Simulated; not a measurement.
# Hg: what the smearing changes

Aim: hold Hg and all else fixed and vary the smearing, to see how far energy and properties move.

Computed with an electronic-structure code (DFT, PBE, all-electron LAPW, scalar-relativistic, unless a step's input says otherwise).

1 further run of the same task is left out (set aside as unsound or not needed).

### Step 1. The structure to begin with

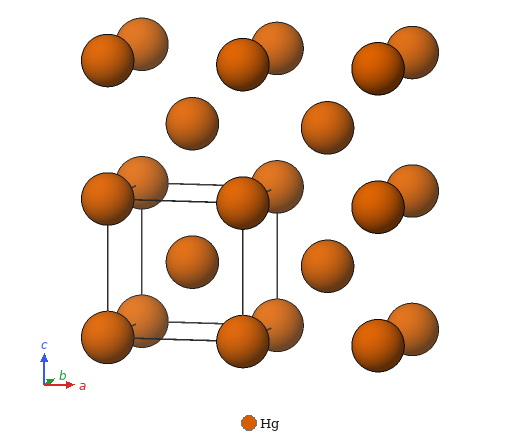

Start, viewed slightly off an axis; mercury orange. 2×1×2 cells are drawn. Atoms on the faces are drawn again on the opposite ones. The cell drawn here is the conventional one.

As a file:

```
CELL_PARAMETERS angstrom
-1.94586 1.94586 1.94586
1.94586 -1.94586 1.94586
1.94586 1.94586 -1.94586
ATOMIC_POSITIONS crystal
Hg 0.00000 0.00000 0.00000
```

The cell was relaxed by PAW from a hypothetical start (bcc type); it needn't be the stable phase of this composition.

### Step 2. With Methfessel–Paxton smearing of 0.2 eV

input.yaml reads:

```yaml
crystal:
  lattice:
    - [-1.9458560311, 1.9458560311, 1.9458560311]
    - [1.9458560311, -1.9458560311, 1.9458560311]
    - [1.9458560311, 1.9458560311, -1.9458560311]
  atoms:
    - { symbol: Hg, position: [0.0, 0.0, 0.0] }
kpoints:
  mp_grid: { grid: [16, 16, 16] }
scf:
  occupations: { method: methfessel_paxton, width: 0.2 }
hamiltonian:
  xc: pbe
  pseudopotentials: { kind: all_electron, lapw: { basis_error: 0.00025 } }
output:
  forces: true
  stress: true
  eigenvalues: true
```

Standard output:

```text
LAPW: plane waves up to 7.231 Å⁻¹, error target 2.5e-4 eV per atom; small_component_spin mean_spin; Hg in spheres of 1.685 Å, 34 of its electrons in bands, Dirac shells []
Engine: dft
Pseudopotentials: kind: all_electron
Pseudopotential: Hg, LAPW, valence charge 34, Koelling and Harmon's equation, gaussian nucleus
Functional definition: PBE
  parameter kappa = 0.804
  parameter beta = 0.06672455060314922
  exchange = pbe_x(kappa = kappa, mu = beta*pi^2/3)
  correlation = pbe_c(beta = beta)
Crystal: 1 atoms, lattice volume = 29.471 Å³
Basis set: ecut = 199.20856262884712 eV, 201 PW (Γ), exchange–correlation at level 2
Bands: 21, of which v1, the nominal top of the filled ones, is band 17 counted from 1 (16 counted from 0)
Symmetry: 48 space group operations
Space group: Im-3m (ITA 229), of the structure as read, at distance tolerance 3.1e-5 Å
k-points: 145 of 4096
Non-local potential: Hg, projectors of the file, none
Initial density: superposition of atomic densities (chi_scale 0.1, normalization cell)
Initial wavefunctions: plane waves of lowest kinetic energy (no species holds an atomic orbital)
Functional: x = pbe(κ = 0.804, μ = 0.2195149727645171), c = pbe(β = 0.06672455060314922)
iter 1 solved again at ethr=1.24e-5 eV; its pass at ethr=1.00e-1 eV (dr2=4.20e-3 eV) is discarded
SCF iter   1: F=—  HF=-533829.866389 eV  |F-HF|=—  |Δ(HF+E_count)|=         —  Δρ=4.20e-3  dr2=4.24e-3  ethr=1.24e-5  ⟨swp⟩=3.7  Hψ=20497  notcnv=0
preconditioner: auto → none  [metal: Δε(μ)=0.026 eV  Ē_g=13.492 eV  σ=0.200 eV  W_gap=0.11  n_scr=12 (ndim 8)  ℏωp=23.7 eV  f_vac=0.198  D(μ)=0.29/eV (n_scr^D=0)  sad-step TF]
SCF iter   2: F=—  HF=-533829.853134 eV  |F-HF|=—  |Δ(HF+E_count)|=   1.33e-2  S|Δr|=    0.00e0  Δρ=2.02e-3  dr2=1.20e-3  ethr=1.24e-5  ⟨swp⟩=2.1  Hψ=9165  notcnv=0
SCF iter   3: F=—  HF=-533829.852888 eV  |F-HF|=—  |Δ(HF+E_count)|=   2.45e-4  S|Δr|=    0.00e0  Δρ=1.21e-3  dr2=4.16e-4  ethr=3.54e-6  ⟨swp⟩=2.5  Hψ=9209  notcnv=0
SCF iter   4: F=—  HF=-533829.853131 eV  |F-HF|=—  |Δ(HF+E_count)|=   2.43e-4  S|Δr|=    0.00e0  Δρ=4.05e-4  dr2=4.75e-5  ethr=1.22e-6  ⟨swp⟩=3.0  Hψ=9289  notcnv=0
iter 5 solved again at ethr=5.31e-9 eV; its pass at ethr=1.40e-7 eV (dr2=1.80e-6 eV) is discarded
SCF iter   5: F=—  HF=-533829.853161 eV  |F-HF|=—  |Δ(HF+E_count)|=   2.99e-5  S|Δr|=    0.00e0  Δρ=7.77e-5  dr2=1.80e-6  ethr=5.31e-9  ⟨swp⟩=2.0  Hψ=15570  notcnv=0
SCF iter   6: F=-533829.853164 eV  HF=-533829.853164 eV  |F-HF|=3.14e-8  |Δ(HF+E_count)|=   3.52e-6  S|Δr|=    0.00e0  Δρ=6.56e-6  dr2=1.12e-8  ethr=5.30e-9  ⟨swp⟩=3.0  Hψ=9619  notcnv=0
SCF 1 converged in 6 iterations: F = -533829.853164 eV  dr2 = 1.12e-8
SCF converged after 6 iterations
Stability not checked: this state was not tested for a lower state beside it, because cold or Methfessel-Paxton smearing, or corrected tetrahedra, fill the levels in a way that the test cannot read (fill_not_monotonic; see scf.lower_state_search)
Free energy (F): -533829.853164 eV
Harris-Foulkes:  -533829.853164 eV  (|F-HF|=3.14e-8)
Internal energy: -533829.852389 eV  (E = F + TS)
E sigma→0 (E₀):  -533829.852970 eV
Entropy (-TS):   -0.000775 eV (-0.775 meV/atom)
Fermi energy:    13.352988 eV
--- Per-component energies (eV) ---
  E_band       = -1509.402754
  E_kinetic    = 610731.403999
  E_xc         = -10134.902144
  E_electrostatic = -1134426.354244  (all electrons and nuclei)
  E_smearing   = -0.000775  (= −TS)
  E_closure    = 0.000000  (closes the sum)
  E_atoms      = -533829.672411  (free atoms, spherical and without spin; not in F)
  Σ components = -533829.853164   (vs F -533829.853164, Δ=0.00e0)
  Basis errors (estimates in eV, not in F): energy 7.1e-5 per atom: plane waves 6.9e-5 (5.1e-5 summed), levels above the bands 0.0e0, relativity 1.5e-9, radial functions 1.5e-6, core shells 2.4e-8; eigenvalues (radial functions only) 4.5e-5; not estimated: angular momenta, meshes, grids; target (lapw.basis_error) 2.5e-4; muffin-tin radii Hg 1.685 Å
--- Forces (eV/Å), atoms counted from 1 ---
  atom   1  Hg    -0.00000000     0.00000000    -0.00000000
  max |Σ_I F_I| component: 1.48e-31 eV/Å
--- Stress (GPa, compression-positive) ---
        0.014919       0.000000      -0.000000
        0.000000       0.014919      -0.000000
       -0.000000      -0.000000       0.014919
  P = ⅓ Tr σ = 0.0149 GPa (0.149 kbar)
--- Band table (eV; the first three rows and the last of 145) ---
  k-point 0: bands = ["-100.8926", "-78.8727", "-78.8720", "-78.8720", "-78.8720", "-78.8715", "-78.8715", "-78.8715", "-49.3310", "-49.3310", "-49.3310", "6.0047", "6.9202", "6.9202", "6.9202", "7.4966", "7.4966", "26.8679", "26.8679", "26.8679", "27.3650"]
  k-point 1: bands = ["-100.8926", "-78.8727", "-78.8720", "-78.8720", "-78.8720", "-78.8715", "-78.8715", "-78.8715", "-49.3315", "-49.3312", "-49.3310", "6.0918", "6.9091", "6.9268", "6.9535", "7.4848", "7.4969", "25.8433", "26.5239", "26.5752", "27.1639"]
  k-point 2: bands = ["-100.8926", "-78.8727", "-78.8720", "-78.8720", "-78.8720", "-78.8715", "-78.8715", "-78.8715", "-49.3329", "-49.3318", "-49.3309", "6.3311", "6.8776", "6.9639", "7.0498", "7.4566", "7.4980", "23.8139", "25.7033", "25.8158", "26.8696"]
  k-point 144: bands = ["-100.8920", "-78.8727", "-78.8720", "-78.8720", "-78.8720", "-78.8715", "-78.8715", "-78.8715", "-49.3420", "-49.3420", "-49.3420", "6.5072", "6.5072", "7.8115", "7.8115", "7.8115", "15.1341", "17.1315", "17.1315", "17.1315", "22.4313"]
```

It took 17 s on 1 thread, shared host.

This run gives: pressure 0.01 GPa; no gap.

### Step 3. With Fermi–Dirac smearing of 0.01 eV

Changes to input.yaml since step 2:

```diff
@@ -10,3 +10,3 @@
 scf:
-  occupations: { method: methfessel_paxton, width: 0.2 }
+  occupations: { method: fermi_dirac, width: 0.01 }
 hamiltonian:
```

Standard output:

```text
LAPW: plane waves up to 7.231 Å⁻¹, error target 2.5e-4 eV per atom; small_component_spin mean_spin; Hg in spheres of 1.685 Å, 34 of its electrons in bands, Dirac shells []
Engine: dft
Pseudopotentials: kind: all_electron
Pseudopotential: Hg, LAPW, valence charge 34, Koelling and Harmon's equation, gaussian nucleus
Functional definition: PBE
  parameter kappa = 0.804
  parameter beta = 0.06672455060314922
  exchange = pbe_x(kappa = kappa, mu = beta*pi^2/3)
  correlation = pbe_c(beta = beta)
Crystal: 1 atoms, lattice volume = 29.471 Å³
Basis set: ecut = 199.20856262884712 eV, 201 PW (Γ), exchange–correlation at level 2
Bands: 21, of which v1, the nominal top of the filled ones, is band 17 counted from 1 (16 counted from 0)
Symmetry: 48 space group operations
Space group: Im-3m (ITA 229), of the structure as read, at distance tolerance 3.1e-5 Å
k-points: 145 of 4096
Non-local potential: Hg, projectors of the file, none
Initial density: superposition of atomic densities (chi_scale 0.1, normalization cell)
Initial wavefunctions: plane waves of lowest kinetic energy (no species holds an atomic orbital)
Functional: x = pbe(κ = 0.804, μ = 0.2195149727645171), c = pbe(β = 0.06672455060314922)
iter 1 solved again at ethr=1.19e-5 eV; its pass at ethr=1.00e-1 eV (dr2=4.03e-3 eV) is discarded
SCF iter   1: F=—  HF=-533829.865766 eV  |F-HF|=—  |Δ(HF+E_count)|=         —  Δρ=4.13e-3  dr2=4.07e-3  ethr=1.19e-5  ⟨swp⟩=3.8  Hψ=20519  notcnv=0
preconditioner: auto → none  [insulator: Δε(μ)=0.056 eV  Ē_g=13.479 eV  σ=0.010 eV  W_gap=0.78  n_scr=12 (ndim 8)  ℏωp=23.7 eV  f_vac=0.198  D(μ)=0.43/eV (n_scr^D=0)  ε∞_Penn≈4.1]
iter 2 solved again at ethr=9.77e-7 eV; its pass at ethr=1.19e-5 eV (dr2=3.32e-4 eV) is discarded
SCF iter   2: F=—  HF=-533829.853393 eV  |F-HF|=—  |Δ(HF+E_count)|=   1.24e-2  Δρ=1.27e-3  dr2=3.32e-4  ethr=9.77e-7  ⟨swp⟩=2.0  Hψ=16008  notcnv=0
SCF iter   3: F=—  HF=-533829.852557 eV  |F-HF|=—  |Δ(HF+E_count)|=   8.36e-4  Δρ=8.91e-4  dr2=1.73e-4  ethr=9.76e-7  ⟨swp⟩=2.7  Hψ=9814  notcnv=0
SCF iter   4: F=—  HF=-533829.852685 eV  |F-HF|=—  |Δ(HF+E_count)|=   1.28e-4  Δρ=4.18e-4  dr2=3.83e-5  ethr=5.08e-7  ⟨swp⟩=2.2  Hψ=9303  notcnv=0
SCF iter   5: F=—  HF=-533829.852694 eV  |F-HF|=—  |Δ(HF+E_count)|=   9.36e-6  Δρ=1.06e-4  dr2=2.37e-6  ethr=1.13e-7  ⟨swp⟩=3.0  Hψ=9283  notcnv=0
SCF iter   6: F=—  HF=-533829.852698 eV  |F-HF|=—  |Δ(HF+E_count)|=   3.66e-6  Δρ=1.23e-5  dr2=3.25e-8  ethr=6.97e-9  ⟨swp⟩=3.0  Hψ=9357  notcnv=0
SCF iter   7: F=-533829.852698 eV  HF=-533829.852698 eV  |F-HF|=2.33e-10  |Δ(HF+E_count)|=   6.11e-8  Δρ=7.93e-7  dr2=1.45e-10  ethr=9.57e-11  ⟨swp⟩=3.0  Hψ=9503  notcnv=0
SCF 1 converged in 7 iterations: F = -533829.852698 eV  dr2 = 1.45e-10
SCF converged after 7 iterations
Free energy (F): -533829.852698 eV
Harris-Foulkes:  -533829.852698 eV  (|F-HF|=2.33e-10)
Internal energy: -533829.852561 eV  (E = F + TS)
E sigma→0 (E₀):  -533829.852629 eV
Entropy (-TS):   -0.000137 eV (-0.137 meV/atom)
Fermi energy:    13.340323 eV
--- Per-component energies (eV) ---
  E_band       = -1509.306281
  E_kinetic    = 610731.477212
  E_xc         = -10134.908210
  E_electrostatic = -1134426.421564  (all electrons and nuclei)
  E_smearing   = -0.000137  (= −TS)
  E_closure    = 0.000000  (closes the sum)
  E_atoms      = -533829.672411  (free atoms, spherical and without spin; not in F)
  Σ components = -533829.852698   (vs F -533829.852698, Δ=0.00e0)
  Basis errors (estimates in eV, not in F): energy 7.1e-5 per atom: plane waves 6.9e-5 (5.1e-5 summed), levels above the bands 0.0e0, relativity 1.7e-9, radial functions 1.5e-6, core shells 2.4e-8; eigenvalues (radial functions only) 4.5e-5; not estimated: angular momenta, meshes, grids; target (lapw.basis_error) 2.5e-4; muffin-tin radii Hg 1.685 Å
--- Forces (eV/Å), atoms counted from 1 ---
  atom   1  Hg    -0.00000000     0.00000000    -0.00000000
  max |Σ_I F_I| component: 1.81e-31 eV/Å
--- Stress (GPa, compression-positive) ---
        0.113228       0.000000       0.000000
        0.000000       0.113228      -0.000000
        0.000000      -0.000000       0.113228
  P = ⅓ Tr σ = 0.1132 GPa (1.132 kbar)
--- Band table (eV; the first three rows and the last of 145) ---
  k-point 0: bands = ["-100.8895", "-78.8696", "-78.8689", "-78.8689", "-78.8689", "-78.8684", "-78.8684", "-78.8684", "-49.3279", "-49.3279", "-49.3279", "6.0058", "6.9227", "6.9227", "6.9227", "7.4992", "7.4992", "26.8688", "26.8688", "26.8688", "27.3664"]
  k-point 1: bands = ["-100.8895", "-78.8696", "-78.8689", "-78.8689", "-78.8689", "-78.8684", "-78.8684", "-78.8684", "-49.3284", "-49.3281", "-49.3279", "6.0929", "6.9116", "6.9293", "6.9560", "7.4874", "7.4995", "25.8443", "26.5248", "26.5761", "27.1652"]
  k-point 2: bands = ["-100.8895", "-78.8696", "-78.8689", "-78.8689", "-78.8689", "-78.8684", "-78.8684", "-78.8684", "-49.3298", "-49.3287", "-49.3278", "6.3323", "6.8802", "6.9664", "7.0524", "7.4592", "7.5006", "23.8150", "25.7042", "25.8169", "26.8710"]
  k-point 144: bands = ["-100.8889", "-78.8696", "-78.8689", "-78.8689", "-78.8689", "-78.8684", "-78.8684", "-78.8684", "-49.3389", "-49.3389", "-49.3389", "6.5096", "6.5096", "7.8142", "7.8142", "7.8142", "15.1354", "17.1325", "17.1325", "17.1325", "22.4331"]
```

Run time: 19 s. Hardware: 1 thread, shared host.

Read from it: pressure 0.11 GPa; no gap.

### Step 4. With Fermi–Dirac smearing of 0.15 eV

Changes to input.yaml since step 3:

```diff
@@ -10,3 +10,3 @@
 scf:
-  occupations: { method: fermi_dirac, width: 0.01 }
+  occupations: { method: fermi_dirac, width: 0.15 }
 hamiltonian:
```

Standard output:

```text
LAPW: plane waves up to 7.231 Å⁻¹, error target 2.5e-4 eV per atom; small_component_spin mean_spin; Hg in spheres of 1.685 Å, 34 of its electrons in bands, Dirac shells []
Engine: dft
Pseudopotentials: kind: all_electron
Pseudopotential: Hg, LAPW, valence charge 34, Koelling and Harmon's equation, gaussian nucleus
Functional definition: PBE
  parameter kappa = 0.804
  parameter beta = 0.06672455060314922
  exchange = pbe_x(kappa = kappa, mu = beta*pi^2/3)
  correlation = pbe_c(beta = beta)
Crystal: 1 atoms, lattice volume = 29.471 Å³
Basis set: ecut = 199.20856262884712 eV, 201 PW (Γ), exchange–correlation at level 2
Bands: 21, of which v1, the nominal top of the filled ones, is band 17 counted from 1 (16 counted from 0)
Symmetry: 48 space group operations
Space group: Im-3m (ITA 229), of the structure as read, at distance tolerance 3.1e-5 Å
k-points: 145 of 4096
Non-local potential: Hg, projectors of the file, none
Initial density: superposition of atomic densities (chi_scale 0.1, normalization cell)
Initial wavefunctions: plane waves of lowest kinetic energy (no species holds an atomic orbital)
Functional: x = pbe(κ = 0.804, μ = 0.2195149727645171), c = pbe(β = 0.06672455060314922)
iter 1 solved again at ethr=1.29e-5 eV; its pass at ethr=1.00e-1 eV (dr2=4.39e-3 eV) is discarded
SCF iter   1: F=—  HF=-533829.874381 eV  |F-HF|=—  |Δ(HF+E_count)|=         —  Δρ=4.28e-3  dr2=4.44e-3  ethr=1.29e-5  ⟨swp⟩=3.7  Hψ=20475  notcnv=0
preconditioner: auto → none  [metal: Δε(μ)=0.201 eV  Ē_g=13.495 eV  σ=0.150 eV  W_gap=0.29  n_scr=12 (ndim 8)  ℏωp=23.7 eV  f_vac=0.198  D(μ)=0.20/eV (n_scr^D=0)  sad-step TF]
SCF iter   2: F=—  HF=-533829.860880 eV  |F-HF|=—  |Δ(HF+E_count)|=   1.35e-2  Δρ=2.08e-3  dr2=1.29e-3  ethr=1.29e-5  ⟨swp⟩=2.1  Hψ=9182  notcnv=0
SCF iter   3: F=—  HF=-533829.860670 eV  |F-HF|=—  |Δ(HF+E_count)|=   2.09e-4  Δρ=1.24e-3  dr2=4.38e-4  ethr=3.78e-6  ⟨swp⟩=2.5  Hψ=9243  notcnv=0
iter 4 solved again at ethr=1.10e-7 eV; its pass at ethr=1.29e-6 eV (dr2=3.75e-5 eV) is discarded
SCF iter   4: F=—  HF=-533829.860927 eV  |F-HF|=—  |Δ(HF+E_count)|=   2.57e-4  Δρ=3.55e-4  dr2=3.75e-5  ethr=1.10e-7  ⟨swp⟩=2.0  Hψ=15601  notcnv=0
SCF iter   5: F=—  HF=-533829.860958 eV  |F-HF|=—  |Δ(HF+E_count)|=   3.11e-5  Δρ=6.18e-5  dr2=1.17e-6  ethr=1.10e-7  ⟨swp⟩=3.0  Hψ=9405  notcnv=0
SCF iter   6: F=-533829.860961 eV  HF=-533829.860961 eV  |F-HF|=2.00e-8  |Δ(HF+E_count)|=   2.81e-6  Δρ=4.58e-6  dr2=4.99e-9  ethr=3.44e-9  ⟨swp⟩=3.0  Hψ=9713  notcnv=0
SCF 1 converged in 6 iterations: F = -533829.860961 eV  dr2 = 4.99e-9
SCF converged after 6 iterations
Free energy (F): -533829.860961 eV
Harris-Foulkes:  -533829.860961 eV  (|F-HF|=2.00e-8)
Internal energy: -533829.846322 eV  (E = F + TS)
E sigma→0 (E₀):  -533829.853642 eV
Entropy (-TS):   -0.014639 eV (-14.639 meV/atom)
Fermi energy:    13.368968 eV
--- Per-component energies (eV) ---
  E_band       = -1509.558840
  E_kinetic    = 610731.264718
  E_xc         = -10134.891876
  E_electrostatic = -1134426.219164  (all electrons and nuclei)
  E_smearing   = -0.014639  (= −TS)
  E_closure    = 0.000000  (closes the sum)
  E_atoms      = -533829.672411  (free atoms, spherical and without spin; not in F)
  Σ components = -533829.860961   (vs F -533829.860961, Δ=0.00e0)
  Basis errors (estimates in eV, not in F): energy 7.0e-5 per atom: plane waves 6.9e-5 (5.1e-5 summed), levels above the bands 6.3e-29, relativity 1.8e-9, radial functions 1.5e-6, core shells 2.4e-8; eigenvalues (radial functions only) 4.5e-5; not estimated: angular momenta, meshes, grids; target (lapw.basis_error) 2.5e-4; muffin-tin radii Hg 1.685 Å
--- Forces (eV/Å), atoms counted from 1 ---
  atom   1  Hg    -0.00000000     0.00000000     0.00000000
  max |Σ_I F_I| component: 8.63e-32 eV/Å
--- Stress (GPa, compression-positive) ---
       -0.126379       0.000000       0.000000
        0.000000      -0.126379      -0.000000
        0.000000      -0.000000      -0.126379
  P = ⅓ Tr σ = -0.1264 GPa (-1.264 kbar)
--- Band table (eV; the first three rows and the last of 145) ---
  k-point 0: bands = ["-100.8978", "-78.8778", "-78.8772", "-78.8772", "-78.8772", "-78.8766", "-78.8766", "-78.8766", "-49.3363", "-49.3363", "-49.3363", "6.0026", "6.9158", "6.9158", "6.9158", "7.4921", "7.4921", "26.8666", "26.8666", "26.8666", "27.3624"]
  k-point 1: bands = ["-100.8978", "-78.8778", "-78.8772", "-78.8772", "-78.8772", "-78.8766", "-78.8766", "-78.8766", "-49.3368", "-49.3365", "-49.3363", "6.0897", "6.9047", "6.9224", "6.9490", "7.4803", "7.4924", "25.8416", "26.5225", "26.5736", "27.1613"]
  k-point 2: bands = ["-100.8978", "-78.8778", "-78.8772", "-78.8772", "-78.8772", "-78.8766", "-78.8766", "-78.8766", "-49.3382", "-49.3371", "-49.3362", "6.3289", "6.8732", "6.9596", "7.0454", "7.4522", "7.4936", "23.8119", "25.7018", "25.8140", "26.8669"]
  k-point 144: bands = ["-100.8972", "-78.8779", "-78.8771", "-78.8771", "-78.8771", "-78.8766", "-78.8766", "-78.8766", "-49.3473", "-49.3473", "-49.3473", "6.5031", "6.5031", "7.8069", "7.8069", "7.8069", "15.1320", "17.1296", "17.1296", "17.1296", "22.4277"]
```

Wall time 18 s (1 thread, shared host).

In short: pressure -0.13 GPa; no gap.

(Continued in part 2 of 2.)
